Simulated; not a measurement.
# Abstraction of H: CH6GeO2 + CH4BO2 → CH5GeO2 + CH5BO2

Species: CH6GeO2 `C[O][GeH2][OH]`, singlet; CH4BO2 `CO[B]O`, doublet; CH5GeO2 `C[O][GeH][OH]`, doublet; CH5BO2 `COBO`, singlet. A radical takes H: the energy is the difference in strength between the Ge–H bond broken and the B–H bond made.

Shapes, held fixed at every level: PBE0-D4/def2-TZVP. Flexible molecules stand in one conformer, not always the lowest. Programs: an electronic-structure code. Electronic energies: no zero-point or thermal term.

| level | kind | ΔE (kJ/mol) | less CCSD(T)/def2-TZVPP | core time (sum over the molecules) |
| --- | --- | --- | --- | --- |
| r2SCAN-D4/def2-TZVPP | meta-GGA | -103.3 | -3.3 | 43 s |
| B3LYP-D4/def2-TZVPP | global hybrid | -114.2 | -14.2 | 40 s |
| PBE0-D4/def2-TZVPP | global hybrid | -104.7 | -4.7 | 30 s |
| wB97M-V/def2-TZVPP | range-separated hybrid | -117.7 | -17.7 | 95 s |
| wB97X-V/def2-TZVPP | range-separated hybrid | -107.6 | -7.6 | 71 s |
| CCSD/def2-TZVPP | coupled cluster or CI | -97.6 | +2.4 | – |
| CCSD(T)/def2-TZVPP | coupled cluster or CI | -100.0 | 0.0 | 22 min |

The highest level, CCSD(T)/def2-TZVPP, gives ΔE = -100.0 kJ/mol; the levels span -117.7 to -97.6. The column of differences is taken from that level and isn't an error. No measured value is set beside it here. Open shells run unrestricted unless RO is named. Relativity is left out for Ge unless named. Correlated rows may include outer-core shells of Ge, which these sets cover unevenly. Core time is wall time times threads, on shared x86 and Arm servers, and rough.

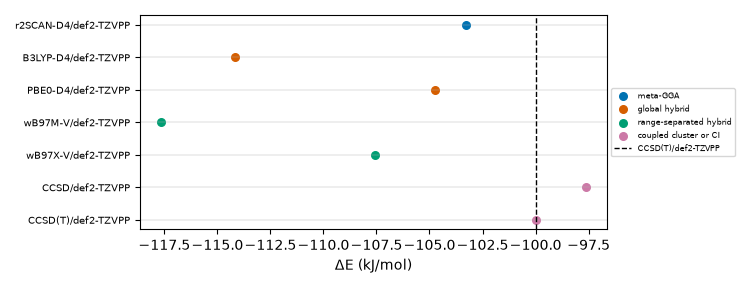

The values of the table, level by level.

Time and hardware: 27 timed runs behind this (inputs of 8 to 10 atoms) took 1.5 s to 1.9 min of wall time each (median 5.5 s), on 2 to 4 threads of AMD EPYC 7R13 or Intel Xeon 6975P-C (where recorded), plus one NVIDIA H100 GPU for one of the runs. Some hosts and some GPUs were shared, and the program was a development build.
